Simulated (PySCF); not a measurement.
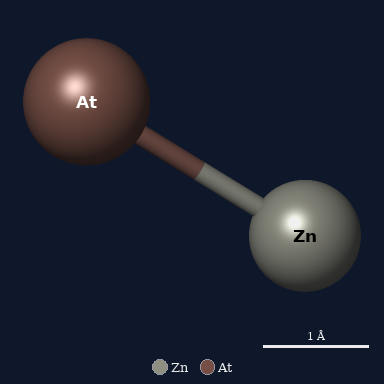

A diatomic species, drawn at its PBE/def2-SVP bond length. State: charge +1, singlet. Program: PySCF 2.14.0; Zn def2-SVP, At def2-SVP with ECP60; scalar-relativistic core potentials.

Give the equilibrium distance, the harmonic wavenumber and the dissociation energy to ground-configuration atoms with BHandHLYP/def2-SVP; CCSD(T)/def2-SVP; CCSD/def2-SVP; HF/def2-SVP; PBE/def2-SVP; wB97X/def2-SVP.

The species is ZnAt⁺.

```csv
level,r_e (Å),ω_e (cm⁻¹),D_e (eV)
BHandHLYP/def2-SVP,2.490,237,3.06
CCSD(T)/def2-SVP,2.508,234,2.93
CCSD/def2-SVP,2.508,234,2.88
HF/def2-SVP,2.510,239,2.39
PBE/def2-SVP,2.491,232,3.38
wB97X/def2-SVP,2.473,245,3.22
```
